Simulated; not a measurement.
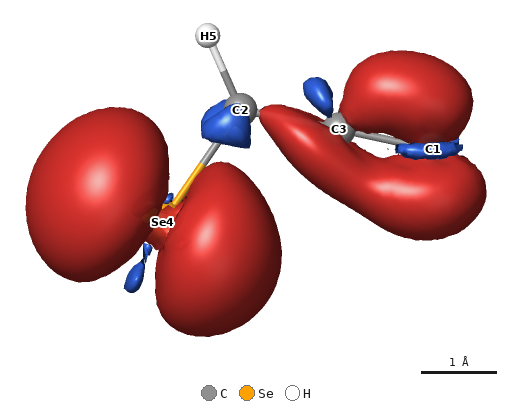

C3HSe (SMILES [C]#CC=[Se]) (doublet). Isosurfaces of the spin density at +0.015 (red) and −0.015 e/Å³ (blue), seen across its widest extent.

Geometry: PBE0-D3(BJ)/pcseg-1.

Theory: isolated molecule in a Gaussian basis; Kohn-Sham density functional theory, functional PBE0.

```xyz
5

C     1.1539   -2.0370    1.0137
C     0.0211    0.2414    0.3556
C     0.6107   -0.9191    0.6976
Se   -1.5733    0.0111   -0.5022
H     0.4284    1.2352    0.5561
```

**Where is the unpaired spin?**

The unpaired spin (1 electron) lies mostly on Se4 (about 0.8), C1 (about 0.1) and C3 (about 0.1), in electrons by Hirshfeld's partition.

Cost: the run behind this (5 atoms in its input) needed 44 s of wall time on one thread of Arm Neoverse V1. The host was shared, and the program was a development build.
